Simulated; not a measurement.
# Dielectric response of CaF2 (111) films, part 2 of 3

Aim: the electronic and static ε of fluorite CaF2 (111) from films of several thicknesses in a field.

Plane-wave DFT, PBE, built-in PAW (the session's first sound run).

So far, equivalent conductor thickness p/(ε₀AE) (Å): step 6 (response with the atoms held, 6 atoms, units 2) 3.75; step 9 (ions relaxed) 6.29; step 14 (9 atoms, units 3) 5.55.

## 15. Relaxing the film, 12 atoms, units 4

This step: plane-wave DFT, PBE, built-in PAW.

System of this step: CaF2 (111), 4 units. The cell holds 12 atoms: 8 F and 4 Ca. Cell: a = 3.861 Å, b = 3.861 Å, c = 29.033 Å, α = 90.0°, β = 90.0°, γ = 120.0°. It derives from CaF2 (fluorite CaF2). Vacuum lies along c.

File input.yaml:

```yaml
crystal:
  lattice:
    - [3.86080303, 0.0, 0.0]
    - [-1.93040151, 3.3435535, 0.0]
    - [0.0, 0.0, 29.0331636442]
  atoms:
    - { symbol: F, position: [0.66666667, 0.33333333, 0.3099903307] }
    - { symbol: Ca, position: [0.33333333, 0.66666667, 0.3371345692] }
    - { symbol: F, position: [0.0, 0.0, 0.3642788077] }
    - { symbol: F, position: [0.33333333, 0.66666667, 0.4185672846] }
    - { symbol: Ca, position: [0.0, 0.0, 0.4457115231] }
    - { symbol: F, position: [0.66666667, 0.33333333, 0.4728557615] }
    - { symbol: F, position: [0.0, 0.0, 0.5271442385] }
    - { symbol: Ca, position: [0.66666667, 0.33333333, 0.5542884769] }
    - { symbol: F, position: [0.33333333, 0.66666667, 0.5814327154] }
    - { symbol: F, position: [0.66666667, 0.33333333, 0.6357211923] }
    - { symbol: Ca, position: [0.33333333, 0.66666667, 0.6628654308] }
    - { symbol: F, position: [0.0, 0.0, 0.6900096693] }
kpoints:
  mp_grid: { grid: [12, 12, 1] }
hamiltonian:
  xc: pbe
scf:
  occupations: { method: fixed }
  convergence: { dr2_threshold: 1.0e-09 }
efield:
  axis: 3
  dipole_correction: true
  ramp_position: 0.97
  ramp_width: 0.06
relax:
  f_tol: 0.003
  max_steps: 100
output:
  write_potential: true
  write_density: true
  volumetric_format: npy
```

On the command line:

```sh
> dft run input.yaml --threads 4 --pin off --max-ram 16384MiB --backend cpu --events-out ev --progress --plain --runs-dir out
```

The job ended after 45 s (4 threads of Arm Neoverse V1, shared host; peak memory 0.9 GiB; 2.9 min of CPU time).

Step by step:

```tsv
step	energy less that of the first step (eV)	largest force component (eV/Å)
1	0.0000	0.1692
2	-0.0174	0.0653
3	-0.0197	0.0282
4	-0.0201	0.0046
5	-0.0201	0.0009
```

Forces are held to the 6 operations that the run works with; a distortion that breaks them can't arise in this run.

The atoms that moved most (Å):

```tsv
atom	dx	dy	dz	length
F1	0.000	0.000	-0.117	0.117
F12	0.000	0.000	0.117	0.117
Ca11	0.000	0.000	0.077	0.077
Ca2	0.000	0.000	-0.077	0.077
F4	0.000	0.000	-0.057	0.057
F9	0.000	0.000	0.057	0.057
F3	0.000	0.000	-0.052	0.052
F10	0.000	0.000	0.052	0.052
```

The relaxed structure:

```cif
data_structure
_symmetry_space_group_name_H-M 'P 1'
_symmetry_Int_Tables_number 1
_cell_length_a 3.8608
_cell_length_b 3.8608
_cell_length_c 29.0332
_cell_angle_alpha 90.000
_cell_angle_beta 90.000
_cell_angle_gamma 120.000
_cell_volume 374.78
loop_
_atom_site_label
_atom_site_type_symbol
_atom_site_fract_x
_atom_site_fract_y
_atom_site_fract_z
_atom_site_occupancy
F1 F 0.66667 0.33333 0.30595 1
Ca2 Ca 0.33333 0.66667 0.33449 1
F3 F 0.00000 0.00000 0.36248 1
F4 F 0.33333 0.66667 0.41661 1
Ca5 Ca 0.00000 0.00000 0.44464 1
F6 F 0.66667 0.33333 0.47251 1
F7 F 0.00000 0.00000 0.52749 1
Ca8 Ca 0.66667 0.33333 0.55536 1
F9 F 0.33333 0.66667 0.58339 1
F10 F 0.66667 0.33333 0.63752 1
Ca11 Ca 0.33333 0.66667 0.66551 1
F12 F 0.00000 0.00000 0.69405 1
```

The relaxation took 5 steps and lowered the energy by 0.020 eV; the largest force on the free atoms ends at 8.6e-4 eV/Å.

The gap is 6.74 eV, with the valence edge 8.14 eV and the conduction edge 1.40 eV under the upper vacuum level.

## 16. Single point on the relaxed film, 12 atoms, units 4

File input.yaml:

```yaml
crystal:
  lattice:
    - [3.8608030283, -2.9e-09, 0.0]
    - [-1.9304015116, 3.3435535029, 0.0]
    - [0.0, 0.0, 29.0331636442]
  atoms:
    - { symbol: F, position: [0.6666666667, 0.3333333333, 0.3059510941] }
    - { symbol: Ca, position: [0.3333333333, 0.6666666667, 0.3344904709] }
    - { symbol: F, position: [0.0, 0.0, 0.3624809066] }
    - { symbol: F, position: [0.3333333333, 0.6666666667, 0.4166082631] }
    - { symbol: Ca, position: [0.0, 0.0, 0.4446399191] }
    - { symbol: F, position: [0.6666666667, 0.3333333333, 0.4725080381] }
    - { symbol: F, position: [0.0, 0.0, 0.5274919711] }
    - { symbol: Ca, position: [0.6666666667, 0.3333333333, 0.5553600819] }
    - { symbol: F, position: [0.3333333333, 0.6666666667, 0.5833917325] }
    - { symbol: F, position: [0.6666666667, 0.3333333333, 0.6375190896] }
    - { symbol: Ca, position: [0.3333333333, 0.6666666667, 0.6655095295] }
    - { symbol: F, position: [0.0, 0.0, 0.6940489036] }
kpoints:
  mp_grid: { grid: [12, 12, 1] }
hamiltonian:
  xc: pbe
scf:
  occupations: { method: fixed }
  convergence: { dr2_threshold: 1.0e-09 }
efield:
  axis: 3
  dipole_correction: true
  ramp_position: 0.97
  ramp_width: 0.06
output:
  eigenvalues: true
  write_potential: true
  write_density: true
  volumetric_format: npy
```

The job ended after 15 s (4 threads; peak memory 0.99 GiB).

The gap is 6.74 eV, with the valence edge 8.14 eV and the conduction edge 1.40 eV under the upper vacuum level.

## 17. Single point, 12 atoms, units 4, field 0.05 V/Å

Edit input.yaml of step 16 so:

```diff
@@ -24,3 +24,3 @@
   occupations: { method: fixed }
-  convergence: { dr2_threshold: 1.0e-09 }
+  convergence: { dr2_threshold: 1.0e-10 }
 efield:
@@ -30,4 +30,4 @@
   ramp_width: 0.06
+  amplitude: 0.05
 output:
-  eigenvalues: true
   write_potential: true
```

Wall time 17 s (4 threads); peak memory 0.97 GiB.

The dipole is 0.0262 e·Å, and the gap on the mesh 6.533 eV.

## 18. Atoms held, 12 atoms, units 4, field -0.05 V/Å

Edit input.yaml of step 17 so:

```diff
@@ -30,3 +30,3 @@
   ramp_width: 0.06
-  amplitude: 0.05
+  amplitude: -0.05
 output:
```

The job ended after 17 s (4 threads; peak memory 0.97 GiB).

The dipole is -0.0262 e·Å, and the gap on the mesh 6.533 eV.

## 19. Response with the atoms held, 12 atoms, units 4

This step: plane-wave DFT, PBE, built-in PAW; response to a field along the normal, atoms held.

Local field over the applied field, running mean. From the potentials at -0.05 and 0.05 V/Å; running mean over 3.152 Å, taken twice. Local field over applied field against z:

```tsv
z (Å)	local field over applied field
4	0.995
6	0.957
8	0.718
10	0.477
12	0.438
14	0.442
16	0.440
18	0.440
20	0.567
22	0.859
24	0.992
```

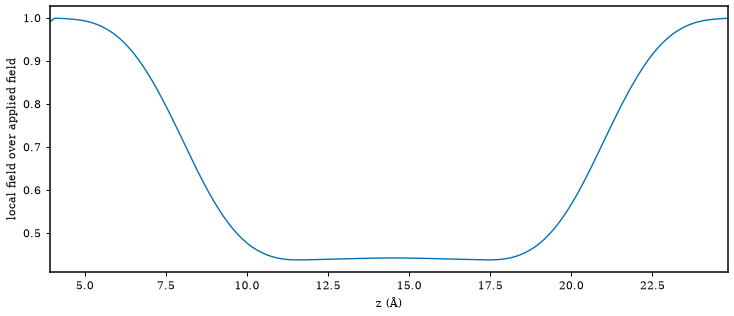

Local field over applied field, plotted against z.

The induced dipole is that of a conductor 7.34 Å thick.

## 20. Relaxing in the field, 12 atoms, units 4, field 0.05 V/Å

This step: plane-wave DFT, PBE, built-in PAW.

The same pair of relaxations in the field for this thickness.

Edit input.yaml of step 18 so:

```diff
@@ -30,3 +30,6 @@
   ramp_width: 0.06
-  amplitude: -0.05
+  amplitude: 0.05
+relax:
+  f_tol: 0.0006
+  max_steps: 70
 output:
```

Wall time 37 s (4 threads); peak memory 0.88 GiB; 2.4 min of CPU time.

Hardly anything moved in the relaxation; the energy changed by under 0.2 meV an atom.

The relaxation took 4 steps and lowered the energy by 4.2e-4 eV; the largest force on the free atoms ends at 1.4e-4 eV/Å.

The dipole is 0.0428 e·Å, and the gap on the mesh 6.701 eV.

## 21. Relaxing in the field, 12 atoms, units 4, field -0.05 V/Å

Edit input.yaml of step 20 so:

```diff
@@ -30,3 +30,3 @@
   ramp_width: 0.06
-  amplitude: 0.05
+  amplitude: -0.05
 relax:
```

It took 37 s on 4 threads; peak memory 0.88 GiB; 2.4 min of CPU time.

Hardly anything moved in the relaxation; the energy changed by under 0.2 meV an atom.

The relaxation took 4 steps and lowered the energy by 4.2e-4 eV; the largest force on the free atoms ends at 1.4e-4 eV/Å.

The dipole is -0.0428 e·Å, and the gap on the mesh 6.701 eV.

## 22. Response with the atoms relaxed, 12 atoms, units 4

This step: plane-wave DFT, PBE, built-in PAW; response to a field along the normal, atoms relaxed.

Local field over the applied field, running mean. From the potentials at -0.05 and 0.05 V/Å; running mean over 3.152 Å, taken twice. The local field over applied field by z:

```tsv
z (Å)	local field over applied field
4	0.996
5	0.988
6	0.934
7	0.793
8	0.508
9	0.288
10	0.0909
11	0.0983
12	0.0863
13	0.111
14	0.114
15	0.114
16	0.112
17	0.0863
18	0.0981
19	0.0907
20	0.279
21	0.500
22	0.783
23	0.934
24	0.987
```

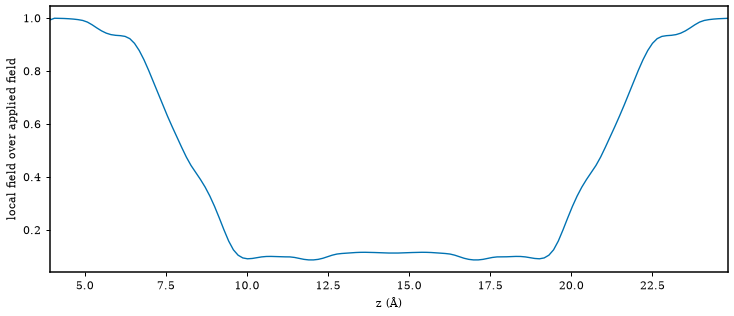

Local field over applied field against z.

The induced dipole is that of a conductor 12.01 Å thick.

## 23. Relaxation, 15 atoms, units 5

This step: plane-wave DFT, PBE, built-in PAW.

System of this step: CaF2 (111), 5 units. The cell holds 15 atoms: 10 F and 5 Ca. Its edges and angles: a = 3.861 Å, b = 3.861 Å, c = 32.185 Å, α = 90.0°, β = 90.0°, γ = 120.0°. It derives from CaF2 (fluorite CaF2). Vacuum lies along c.

File input.yaml:

```yaml
crystal:
  lattice:
    - [3.86080303, 0.0, 0.0]
    - [-1.93040151, 3.3435535, 0.0]
    - [0.0, 0.0, 32.185496114]
  atoms:
    - { symbol: F, position: [0.66666667, 0.33333333, 0.2796290593] }
    - { symbol: Ca, position: [0.33333333, 0.66666667, 0.3041147193] }
    - { symbol: F, position: [0.0, 0.0, 0.3286003794] }
    - { symbol: F, position: [0.33333333, 0.66666667, 0.3775716996] }
    - { symbol: Ca, position: [0.0, 0.0, 0.4020573597] }
    - { symbol: F, position: [0.66666667, 0.33333333, 0.4265430198] }
    - { symbol: F, position: [0.0, 0.0, 0.4755143399] }
    - { symbol: Ca, position: [0.66666667, 0.33333333, 0.5] }
    - { symbol: F, position: [0.33333333, 0.66666667, 0.5244856601] }
    - { symbol: F, position: [0.66666667, 0.33333333, 0.5734569802] }
    - { symbol: Ca, position: [0.33333333, 0.66666667, 0.5979426403] }
    - { symbol: F, position: [0.0, 0.0, 0.6224283004] }
    - { symbol: F, position: [0.33333333, 0.66666667, 0.6713996206] }
    - { symbol: Ca, position: [0.0, 0.0, 0.6958852807] }
    - { symbol: F, position: [0.66666667, 0.33333333, 0.7203709407] }
kpoints:
  mp_grid: { grid: [12, 12, 1] }
hamiltonian:
  xc: pbe
scf:
  occupations: { method: fixed }
  convergence: { dr2_threshold: 1.0e-09 }
efield:
  axis: 3
  dipole_correction: true
  ramp_position: 0.97
  ramp_width: 0.06
relax:
  f_tol: 0.003
  max_steps: 100
output:
  write_potential: true
  write_density: true
  volumetric_format: npy
```

Elapsed: 73 s, on 4 threads; peak memory 1.1 GiB.

The steps of the relaxation:

```tsv
step	energy less that of the first step (eV)	largest force component (eV/Å)
1	0.0000	0.1692
2	-0.0218	0.0646
3	-0.0251	0.0250
4	-0.0255	0.0096
5	-0.0255	0.0026
```

Forces are held to the 6 operations that the run works with; a distortion that breaks them can't arise in this run.

The atoms that moved most (Å):

```tsv
atom	dx	dy	dz	length
F15	0.000	0.000	0.148	0.148
F1	0.000	0.000	-0.148	0.148
Ca14	0.000	0.000	0.107	0.107
Ca2	0.000	0.000	-0.107	0.107
F12	0.000	0.000	0.087	0.087
F4	0.000	0.000	-0.087	0.087
F13	0.000	0.000	0.083	0.083
F3	0.000	0.000	-0.083	0.083
```

The relaxation took 5 steps and lowered the energy by 0.026 eV; the largest force on the free atoms ends at 0.0026 eV/Å.

The gap is 6.77 eV, with the valence edge 8.15 eV and the conduction edge 1.38 eV under the upper vacuum level.

## 24. Single point on the relaxed film, 15 atoms, units 5

File input.yaml:

```yaml
crystal:
  lattice:
    - [3.8608030283, -2.9e-09, 0.0]
    - [-1.9304015116, 3.3435535029, 0.0]
    - [0.0, 0.0, 32.185496114]
  atoms:
    - { symbol: F, position: [0.6666666667, 0.3333333333, 0.2750386669] }
    - { symbol: Ca, position: [0.3333333333, 0.6666666667, 0.3007793866] }
    - { symbol: F, position: [0.0, 0.0, 0.3260360764] }
    - { symbol: F, position: [0.3333333333, 0.6666666667, 0.374861491] }
    - { symbol: Ca, position: [0.0, 0.0, 0.4001512383] }
    - { symbol: F, position: [0.6666666667, 0.3333333333, 0.4252997343] }
    - { symbol: F, position: [0.0, 0.0, 0.4748585111] }
    - { symbol: Ca, position: [0.6666666667, 0.3333333333, 0.4999999994] }
    - { symbol: F, position: [0.3333333333, 0.6666666667, 0.5251414884] }
    - { symbol: F, position: [0.6666666667, 0.3333333333, 0.5747002659] }
    - { symbol: Ca, position: [0.3333333333, 0.6666666667, 0.5998487615] }
    - { symbol: F, position: [0.0, 0.0, 0.6251385095] }
    - { symbol: F, position: [0.3333333333, 0.6666666667, 0.6739639242] }
    - { symbol: Ca, position: [0.0, 0.0, 0.6992206134] }
    - { symbol: F, position: [0.6666666667, 0.3333333333, 0.7249613331] }
kpoints:
  mp_grid: { grid: [12, 12, 1] }
hamiltonian:
  xc: pbe
scf:
  occupations: { method: fixed }
  convergence: { dr2_threshold: 1.0e-09 }
efield:
  axis: 3
  dipole_correction: true
  ramp_position: 0.97
  ramp_width: 0.06
output:
  eigenvalues: true
  write_potential: true
  write_density: true
  volumetric_format: npy
```

It took 24 s on 4 threads; peak memory 1.2 GiB.

The gap is 6.77 eV, with the valence edge 8.15 eV and the conduction edge 1.38 eV under the upper vacuum level.

## 25. Atoms held, 15 atoms, units 5, field 0.05 V/Å

Edit input.yaml of step 24 so:

```diff
@@ -27,3 +27,3 @@
   occupations: { method: fixed }
-  convergence: { dr2_threshold: 1.0e-09 }
+  convergence: { dr2_threshold: 1.0e-10 }
 efield:
@@ -33,4 +33,4 @@
   ramp_width: 0.06
+  amplitude: 0.05
 output:
-  eigenvalues: true
   write_potential: true
```

Elapsed: 28 s, on 4 threads; peak memory 1.2 GiB; 1.8 min of CPU time.

The dipole is 0.0326 e·Å, and the gap on the mesh 6.461 eV.

## 26. Single point, 15 atoms, units 5, field -0.05 V/Å

Edit input.yaml of step 25 so:

```diff
@@ -33,3 +33,3 @@
   ramp_width: 0.06
-  amplitude: 0.05
+  amplitude: -0.05
 output:
```

Elapsed: 28 s, on 4 threads; peak memory 1.2 GiB; 1.8 min of CPU time.

The dipole is -0.0326 e·Å, and the gap on the mesh 6.461 eV.

## 27. Response with the atoms held, 15 atoms, units 5

This step: plane-wave DFT, PBE, built-in PAW; response to a field along the normal, atoms held.

Local field over the applied field, running mean. From the potentials at -0.05 and 0.05 V/Å; running mean over 3.152 Å, taken twice. Local field over applied field against z:

```tsv
z (Å)	local field over applied field
4	0.984
6	0.955
8	0.714
10	0.475
12	0.438
14	0.441
16	0.442
18	0.442
20	0.438
22	0.465
24	0.684
26	0.942
28	0.998
```

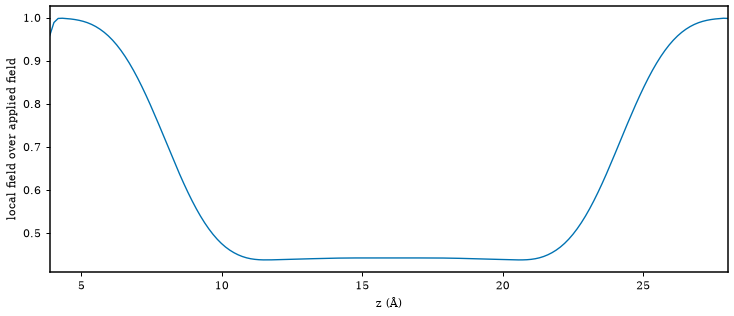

Local field over applied field against z.

The induced dipole is that of a conductor 9.14 Å thick.

## 28. Field on, atoms free, 15 atoms, units 5, field 0.05 V/Å

This step: plane-wave DFT, PBE, built-in PAW.

Edit input.yaml of step 26 so:

```diff
@@ -33,3 +33,6 @@
   ramp_width: 0.06
-  amplitude: -0.05
+  amplitude: 0.05
+relax:
+  f_tol: 0.0006
+  max_steps: 70
 output:
```

The job ended after 50 s (4 threads; peak memory 1.1 GiB; 3.3 min of CPU time).

The relaxation took 3 steps and lowered the energy by 5.1e-4 eV; the largest force on the free atoms ends at 4.8e-4 eV/Å.

The dipole is 0.0530 e·Å, and the gap on the mesh 6.693 eV.

## 29. Relaxing in the field, 15 atoms, units 5, field -0.05 V/Å

Edit input.yaml of step 28 so:

```diff
@@ -33,3 +33,3 @@
   ramp_width: 0.06
-  amplitude: 0.05
+  amplitude: -0.05
 relax:
```

It took 50 s on 4 threads; peak memory 1.1 GiB; 3.3 min of CPU time.

The relaxation took 3 steps and lowered the energy by 5.1e-4 eV; the largest force on the free atoms ends at 4.8e-4 eV/Å.

The dipole is -0.0530 e·Å, and the gap on the mesh 6.693 eV.

## 30. Response with the atoms relaxed, 15 atoms, units 5

This step: plane-wave DFT, PBE, built-in PAW; response to a field along the normal, atoms relaxed.

Local field over the applied field, running mean. From the potentials at -0.05 and 0.05 V/Å; running mean over 3.152 Å, taken twice. Local field over applied field against z:

```tsv
z (Å)	local field over applied field
4	0.988
6	0.932
8	0.501
10	0.0955
12	0.0861
14	0.110
16	0.107
18	0.109
20	0.0882
22	0.0969
24	0.457
26	0.929
28	0.998
```

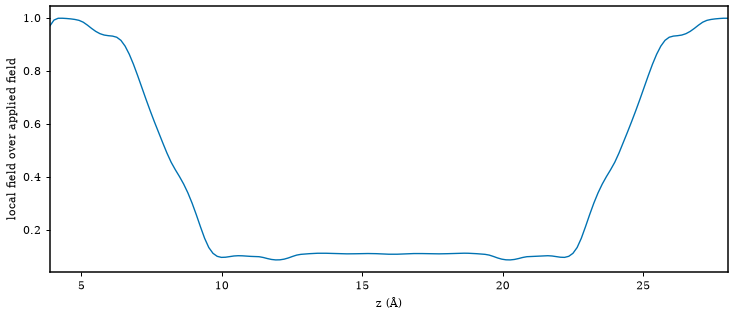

Local field over applied field against z.

The induced dipole is that of a conductor 14.87 Å thick.

## 31. Relaxing the film, 18 atoms, units 6

This step: plane-wave DFT, PBE, built-in PAW.

System of this step: CaF2 (111), 6 units. The cell holds 18 atoms: 12 F and 6 Ca. Cell: a = 3.861 Å, b = 3.861 Å, c = 35.338 Å, α = 90.0°, β = 90.0°, γ = 120.0°. It derives from CaF2 (fluorite CaF2). Vacuum lies along c.

File input.yaml:

```yaml
crystal:
  lattice:
    - [3.86080303, 0.0, 0.0]
    - [-1.93040151, 3.3435535, 0.0]
    - [0.0, 0.0, 35.3378285838]
  atoms:
    - { symbol: F, position: [0.66666667, 0.33333333, 0.2546845791] }
    - { symbol: Ca, position: [0.33333333, 0.66666667, 0.276985981] }
    - { symbol: F, position: [0.0, 0.0, 0.2992873829] }
    - { symbol: F, position: [0.33333333, 0.66666667, 0.3438901867] }
    - { symbol: Ca, position: [0.0, 0.0, 0.3661915886] }
    - { symbol: F, position: [0.66666667, 0.33333333, 0.3884929905] }
    - { symbol: F, position: [0.0, 0.0, 0.4330957943] }
    - { symbol: Ca, position: [0.66666667, 0.33333333, 0.4553971962] }
    - { symbol: F, position: [0.33333333, 0.66666667, 0.4776985981] }
    - { symbol: F, position: [0.66666667, 0.33333333, 0.5223014019] }
    - { symbol: Ca, position: [0.33333333, 0.66666667, 0.5446028038] }
    - { symbol: F, position: [0.0, 0.0, 0.5669042057] }
    - { symbol: F, position: [0.33333333, 0.66666667, 0.6115070095] }
    - { symbol: Ca, position: [0.0, 0.0, 0.6338084114] }
    - { symbol: F, position: [0.66666667, 0.33333333, 0.6561098133] }
    - { symbol: F, position: [0.0, 0.0, 0.7007126171] }
    - { symbol: Ca, position: [0.66666667, 0.33333333, 0.723014019] }
    - { symbol: F, position: [0.33333333, 0.66666667, 0.7453154209] }
kpoints:
  mp_grid: { grid: [12, 12, 1] }
hamiltonian:
  xc: pbe
scf:
  occupations: { method: fixed }
  convergence: { dr2_threshold: 1.0e-09 }
efield:
  axis: 3
  dipole_correction: true
  ramp_position: 0.97
  ramp_width: 0.06
relax:
  f_tol: 0.003
  max_steps: 100
output:
  write_potential: true
  write_density: true
  volumetric_format: npy
```

Wall time 1.9 min (4 threads); peak memory 1.3 GiB.

Running mean over 3.152 Å of the planar mean; the ramp of the sawtooth is left out. Electron's electrostatic potential energy less the highest filled level against z:

```tsv
z (Å)	electron's electrostatic potential energy less the highest filled level (eV)
4	8.15
6	8.13
8	4.24
10	-0.0982
12	-0.105
14	-0.0287
16	-0.226
18	-0.0262
20	-0.0984
22	-0.142
24	-0.0429
26	0.0887
28	6.65
30	8.15
```

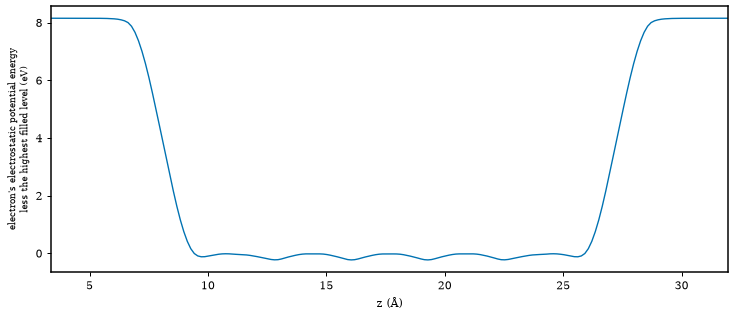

Electron's electrostatic potential energy less the highest filled level against z.

The relaxation took 6 steps and lowered the energy by 0.031 eV; the largest force on the free atoms ends at 1.7e-4 eV/Å.

The gap is 6.78 eV, with the valence edge 8.15 eV and the conduction edge 1.37 eV under the upper vacuum level.

(Part 2 of 3 ends here.)

[Logs are printed without paths, hosts, clocks, repeated set-up lines and the standing remarks that a program may print on its own settings, such as how far it seeks lower states.]

[Hosts, paths, dates, database ids (printed as entryN), source tags and the programs' standing remarks are cut or masked in the printed files.]

[Maps of the electrostatic potential energy from the program leave out the sawtooth potential of an applied field or a dipole correction, so their vacuum need not be flat; planar profiles and work functions include it.]
